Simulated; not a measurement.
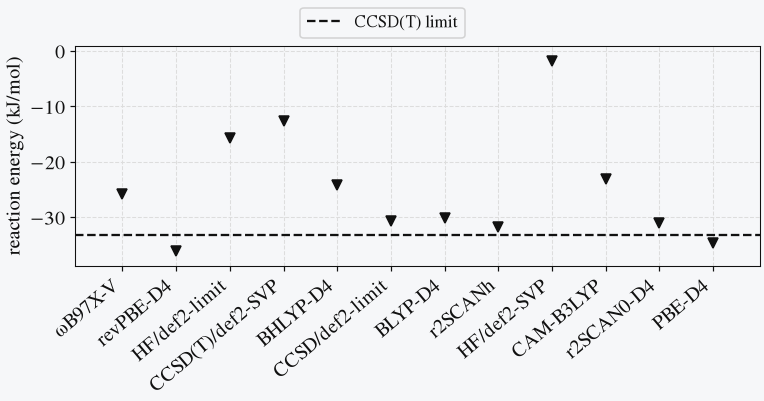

Electronic reaction energy of CH₆FNOSi (CO[SiH](N)F) + CdHSCl ([SH][Cd][Cl]) → CH₃CdClS (C[S][Cd][Cl]) + SiNH₄OF (N[SiH](O)F) (SMILES in brackets) at several levels (functionals in def2-TZVPP unless a basis is named), isolated molecules at PBE0-D4 triple-zeta geometries, minima by their frequencies, no zero-point or thermal terms. The line is frozen-core CCSD(T) at the basis limit (MP2 extrapolated from triple and quadruple zeta, plus CCSD(T) less MP2 in a smaller set). No dispersion term is added to r2SCANh and CAM-B3LYP. The distance of CCSD(T)/def2-SVP and HF/def2-SVP to the limit includes basis error. Core potentials past Kr.

Question: What range do the values span, the line included?

Answer: From −36.1 kJ/mol (revPBE-D4) to −1.8 kJ/mol (HF/def2-SVP).

Question: What do zero-point energy and temperature add?

Answer: Zero-point change 5.5 kJ/mol; at 298.15 K and 1 bar the CCSD(T) limit plus thermal terms gives an enthalpy of reaction of −29.0 and a free energy of −27.2 kJ/mol (harmonic PBE0-D4 modes, ideal gas).

Known limits of this run: outer-core shells are correlated without core-valence functions, which makes the correlated values less sure; one conformer of each flexible molecule.
